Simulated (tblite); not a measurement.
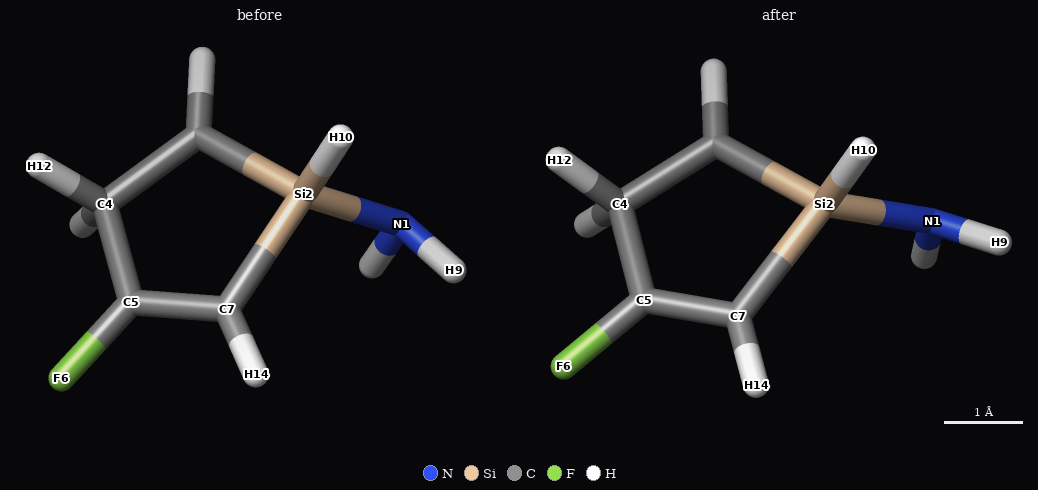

The structure of C₄H₇FNSi (multiplicity 2) before (left) and after (right) a relaxation, at one scale.

A stick model, seen at a tilt.

Computed with tblite, GFN2-xTB geometry optimisation, gas phase. 

What changed between the two?

The largest move after the best rigid fit is that of an H atom, 0.50 Å. By element the largest moves are H 0.50 Å, F 0.27 Å, N 0.16 Å, Si 0.14 Å, C 0.14 Å. Some distances before and after: C–Si 1.837 → 1.888 Å, C–Si 1.808 → 1.855 Å, C–C 1.530 → 1.496 Å, N–Si 1.695 → 1.725 Å. Among the angles between lasting bonds that change: N–Si–C 110.0° → 120.7°, Si–N–H 109.1° → 119.5°, Si–N–H 110.3° → 119.0°. Over 76 geometry steps the energy falls by 37.5 kJ/mol. The run took 0.45 s on 1 thread of Arm Neoverse V1, with other jobs on the host.
